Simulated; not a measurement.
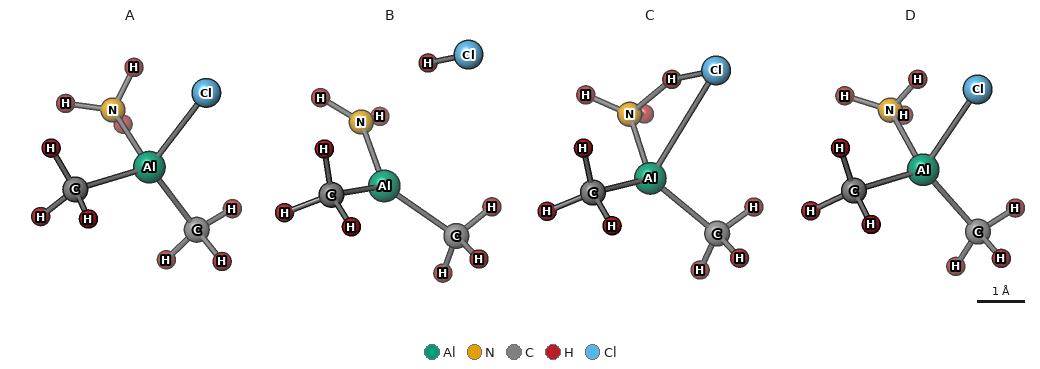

4 geometries from one relaxation of C2H9AlClN, in shuffled order. The picture is a ball-and-stick view, seen from a free direction.

The run was meant to prepare an end point of a later path (reaction) calculation, from a guessed geometry; whether the relaxed structure still is that end point isn't judged here.

Level of theory: RKS PBE-D4/def2-SVP. Set-up: no spin polarisation; force threshold 0.03 eV/Å; at most 50 steps.

Question: Put them in the order of the run, from the start to the converged end.

Answer: B, C, D, A. They are steps 0, 3, 6, 13, at +1.894 eV, +1.444 eV, +0.226 eV relative to the last. The energy falls by 1.894 eV in 12 accepted moves (13 points after the start). The largest force component goes from 1.1 to 0.025 eV/Å. The line search rejected the trial step at point 10 of the run, counted from 0. The atom that moves furthest after the best rigid fit is an H atom (1.19 Å). Largest moves by element: H 1.19 Å, Cl 0.88 Å, Al 0.85 Å, N 0.41 Å, C 0.14 Å. Among the contacts that change: Cl–H 1.325 → 2.761 Å, Al–Cl 3.527 → 2.192 Å, H–N 2.308 → 1.032 Å, Al–N 1.883 → 2.088 Å. New bonds form, among them: Al–Cl (3.53 → 2.19 Å), H–N (2.31 → 1.03 Å). Bonds break, among them: Cl–H (1.33 → 2.76 Å). Bond angles that change, for instance: N–Al–C 115.8° → 103.0°, N–Al–C 115.3° → 103.0°, Al–N–H 123.9° → 114.2°. Cost: 37 s on 4 threads of Arm Neoverse N1, with other jobs on the host, peak memory 0.18 GiB.

Limits of the set-up: the start holds two separate molecules, 2.3 Å apart at their closest, whose relative position is a soft coordinate.
